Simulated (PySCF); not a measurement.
Single-point calculation, with input and output: TlF3 (charge +3)

The run: single-point calculation of TlF3, charge +3. Method and program: RKS PBE, Tl def2-SVP with ECP60, F def2-SVP; non-relativistic Hamiltonian with a scalar-relativistic core potential; density fitting; C-PCM eps 78.36 (PySCF 2.14.0).

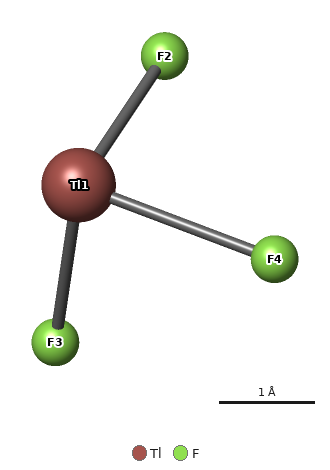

The input geometry (ball-and-stick view, seen at a tilt; atoms are numbered from 1 in the order of the input). Sticks mark near contacts. Bond lengths as drawn: F–Tl 2.27 Å.

**The input**
```python
mol = gto.M(atom='''
Tl    -0.00000    -0.00000     0.57325
F      1.86255    -0.00001    -0.72586
F     -0.93127     1.61302    -0.72586
F     -0.93128    -1.61301    -0.72586''',
    basis={'Tl': 'def2-SVP', 'F': 'def2-SVP'},
    ecp={'Tl': 'def2-SVP'},
    charge=3, spin=0)
mf = dft.RKS(mol, xc='PBE')
mf.grids.atom_grid = (50, 194)  # f atoms: at least (60, 302), unpruned
mf = mf.density_fit()  # Tl def2-universal-JKFIT, F def2-universal-JKFIT
mf = mf.PCM(); mf.with_solvent.method = 'C-PCM'; mf.with_solvent.eps = 78.36
mf.conv_tol = 1e-08; mf.max_cycle = 61
mf.kernel(dm0)
```

The script is an equivalent of the set-up of the self-consistent field. The run itself was carried out by a driver, which started from the orbitals of the step before it where there was one and computed the further properties.

Hardware: 2 threads of AMD EPYC (Zen 4), 24 GiB of memory available, shared host.

Launched with:
```bash
OMP_NUM_THREADS=2 python <driver script>
```

**Output**
```
RuntimeError: Electron number 45 and spin 0 are not consistent
Note mol.spin = 2S = Nalpha - Nbeta, not 2S+1
```

**Outcome**

- outcome: refused by the program

Some settings of this run were drawn to be unusual or wrong. The program refused the input: “Electron number 45 and spin 0 are not consistent Note mol.spin = 2S = Nalpha - Nbeta, not 2S+1”
